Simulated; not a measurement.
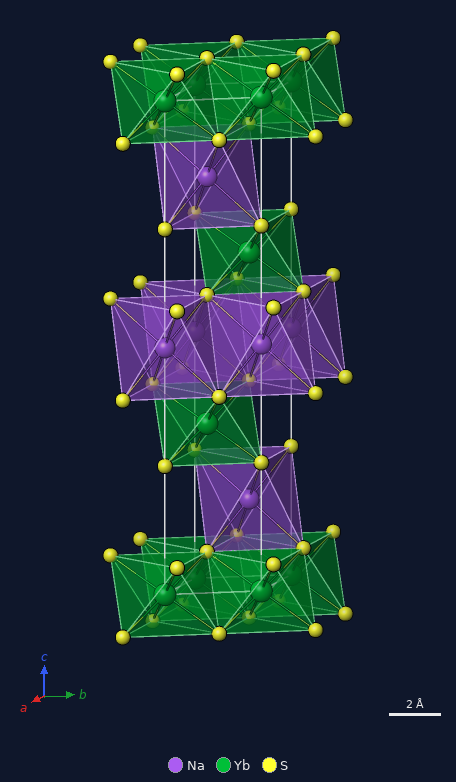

The structure (polyhedral view of the cell 3 times as large as that of the calculation, set on its symmetry axes, seen slightly off an axis; polyhedra are completed across the faces of the cell).

## Run report: NaYbS$_{2}$, single-point calculation (part 1 of 2)

The run: single-point calculation of NaYbS$_{2}$ (R-3m, 4 atoms in the cell). Method and program: DFT PBEsol+U, spin-orbit coupling, plane waves, PAW, Ueff = 7 eV on Yb f.

The run did not end well. It belongs to a series of runs on one base structure; here: spin-orbit coupling, moments along [1, 1, 0].

What the program printed
```
Warning: output.stress: scf.convergence.dr2_threshold = 1e-9 eV is looser than the 4e-10 eV advised for a printed stress (1e-10 eV for each atom of the cell: 4). What an SCF threshold leaves in a stress goes as its square root, and in the free energy as the threshold itself, and one threshold admits the most on a small cell: of the crystals measured, under no hybrid functional and no lock of the moments, on runs that ended without the residual-converged pass, on stresses that held no estimate of that error, the worst erred by over 100 MPa in a component at 1e-7 eV an atom and by under 5 at 1e-10. Set scf.convergence.dr2_threshold to 4e-10 eV or tighter. The threshold is an SCF's pass mark: one that does not reach it within its budget of iterations ends unconverged, or closes short of it on a stop that the run arms, and scf.convergence.dr2_threshold's page says what that costs each kind of run
Warning: checkpoint.read: spin treatment differs: saved collinear, current noncollinear; the saved charge density seeds this run and the saved magnetisation is carried along the axis that this deck's starting moments share; the saved density holds an absolute magnetisation of 1.0e0 μB; saved orbitals are not carried; the saved PAW projector densities are carried along that axis; the saved DFT+U occupations are carried along that axis
basis.fft_grid_basis auto: the FFT boxes are laid along the combinations [[1, 0, -1], [0, 1, -1], [0, 0, 1]] of the cell's own vectors, 3.920, 3.920 and 7.009 Å long. The dense box has 27×27×48 points. Along the cell's own vectors, as sized, it would have 48×48×48, 3.16 times as many. basis.fft_grid_basis: typed keeps the cell's own vectors: state it where this run's energies or levels are differenced outside the engine with another run's, or held beside a run that keeps those vectors.
Na: projections on atomic orbitals take those of the free atom [He] 2s2 2p6 3s1, of charge +0.00 (hamiltonian.pseudopotentials.projection_atoms); the dataset's partial waves leave at most 1.9e-11 of an orbital's norm unspanned inside its sphere
Yb: projections on atomic orbitals take those of the free atom [Kr 4d10] 4f14 5s2 5p6 5d0 6s2, of charge +0.00 (hamiltonian.pseudopotentials.projection_atoms); the dataset's partial waves leave at most 1.3e-4 of an orbital's norm unspanned inside its sphere
S: projections on atomic orbitals take those of the free atom [Ne] 3s2 3p4, of charge +0.00 (hamiltonian.pseudopotentials.projection_atoms); the dataset's partial waves leave at most 1.5e-11 of an orbital's norm unspanned inside its sphere
Engine: dft, x86_64-unknown-linux-gnu
Pseudopotentials: kind: paw_fr
Pseudopotential: Na, paw_fr, valence charge 9, recommended cutoff 420 eV (normal), Na.paw#standard-fr
Pseudopotential: Yb, paw_fr, valence charge 24, recommended cutoff 420 eV (normal), Yb.paw#standard-fr
Pseudopotential: S, paw_fr, valence charge 6, recommended cutoff 420 eV (normal), S.paw#standard-fr
Functional definition: PBEsol
  exchange = pbesol_x
  correlation = pbesol_c
Crystal: 4 atoms, lattice volume = 88.266 Å³
Basis set: ecut = 420 eV, 1745 PW (Γ), FFT grids on a1−a3, a2−a3, a3, exchange–correlation on 54×54×96 points (8 copies of the dense FFT grid, shifted against one another)
Bands: 54, of which v1, the nominal top of the filled ones, is band 45 counted from 1 (44 counted from 0)
Symmetry: 2 space group operations
Magnetic group: BNS 2.4 (UNI 4), of the structure as read, at distance tolerance 4.5e-5 Å
k-points: 260 of 512
Projection manifold: j_resolved (fully-relativistic pseudo-atomic orbitals)
Non-local potential: Na, projectors of the file, l = 0: 3, l = 1: 4, l = 2: 2
Non-local potential: Yb, projectors of the file, l = 0: 3, l = 1: 4, l = 2: 4, l = 3: 6
Non-local potential: S, projectors of the file, l = 0: 2, l = 1: 4, l = 2: 4
PAW form: soft (Blöchl's): semilocal exchange-correlation on the pseudo side does not see the compensation charge
PAW frozen core: Na, regenerated for the run's functional, and the local potential with it (the file was generated under x = pbe(κ = 0.804, μ = 0.2195149727645171), c = pbe(β = 0.06672455060314922))
PAW frozen core: Yb, regenerated for the run's functional, and the local potential with it (the file was generated under x = pbe(κ = 0.804, μ = 0.2195149727645171), c = pbe(β = 0.06672455060314922))
PAW frozen core: S, regenerated for the run's functional, and the local potential with it (the file was generated under x = pbe(κ = 0.804, μ = 0.2195149727645171), c = pbe(β = 0.06672455060314922))
PAW one-centre angular grid: Na, 110 points (default); XC on 96 Gauss nodes
PAW one-centre angular grid: Yb, 590 points (default); XC on 64 Gauss nodes
PAW one-centre angular grid: S, 110 points (default); XC on 64 Gauss nodes
Initial density: read from a saved state, or passed on in memory by an earlier SCF of this step, an earlier step, the calling program or the single point that the run made first
Starting moments: Σ|m| = 1.02 μB on 1 of 4 sites; this step starts from the density that it was given
Initial wavefunctions: pseudopotential atomic-orbital guess
Functional: x = pbesol(κ = 0.804, μ = 0.12345679012345678), c = pbesol(β = 0.046)
iter 1 solved again at ethr=4.07e-6 eV; its pass at ethr=3.10e-3 eV (dr2=1.83e-3 eV) is discarded
```

Time and hardware: the PBEsol+U single point with spin-orbit coupling behind this (4 atoms in its input) was stopped at its time limit after 5.6 min of wall time on 4 threads of Intel Xeon at 2.7 GHz, with a peak memory of 3.1 GiB. Launch command: `dft run input.yaml --threads 4 --pin off --max-ram 9216MiB --backend cpu --events-out ev --progress --plain --runs-dir out`. The host was shared, and the program was a development build.
